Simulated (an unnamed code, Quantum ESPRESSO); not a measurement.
# 2H-MoTe2, 1 layer: the energy at a withheld member of a series

Method. Quantum ESPRESSO 7.5, PBE, GBRV ultrasoft. Cell and atoms are first relaxed; each strained cell is then held and the atoms relax in it. A periodic run with 15 Å of vacuum in the starting cell gives the vacuum levels, and bands follow along a path. The series steps biaxial strain. Energies count from the lowest.

```tsv
biaxial strain	energy (eV)
-4 %	0.1220
-3 %	0.0672
-2 %	0.0294
-1 %	0.0073
0 %	0.0000
2 %	0.0264
3 %	0.0587
4 %	0.1030
```

**Question.** What is the energy at 1 %?

**Fit.** The rows at 0 % and 2 % give a slope of (0.0264 − (0.0000))/(2 − (0)) = 0.0132, so a straight line gives 0.0132 eV. A parabola through these and the row at -1 % gives 0.0064 eV.

**Check.** 0.0066 eV. The line misses by +0.0066 and the parabola by −0.0002 eV. The parabola does better.

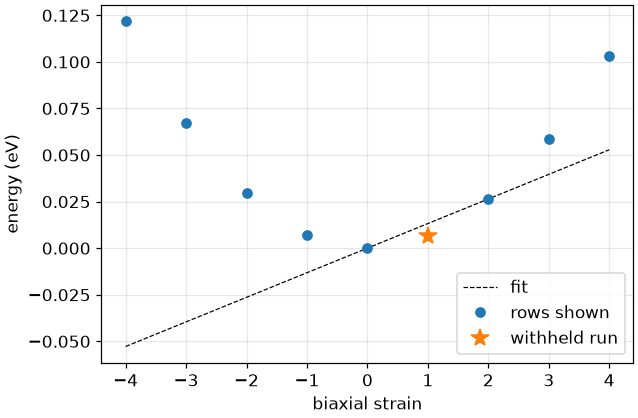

The rows shown, the fit and the withheld run.

**Limits.** Semilocal gaps are too small; the 1×1 cell can't ripple over many cells under compression as a free sheet would. No spin-orbit coupling.

Wall times in the study that this comes from, which may hold more runs than are used here (PBE, Te2Mo, 3 atoms), all on 4 MPI ranks of Arm Neoverse V1, shared host:

| program | run | k-mesh | cutoff | runs | wall time |
| --- | --- | --- | --- | --- | --- |
| Quantum ESPRESSO's pw.x | relaxation of atoms | 12×12×1 | 50 Ry | 9 | 22 to 81 s each |
| Quantum ESPRESSO's pw.x | SCF | 12×12×1 | 40 Ry | 9 | 14 to 20 s each |
| Quantum ESPRESSO's pp.x | post-processing | – | – | 9 | 0.94 to 0.97 s each |
| Quantum ESPRESSO's pw.x | bands at fixed density | – | 40 Ry | 9 | 16 to 18 s each |

Each time is that of one step. Some steps read the files of earlier runs, which need not all be listed here.

[Logs are printed without paths, hosts, clocks, repeated set-up lines and the standing remarks that a program may print on its own settings, such as how far it seeks lower states.]
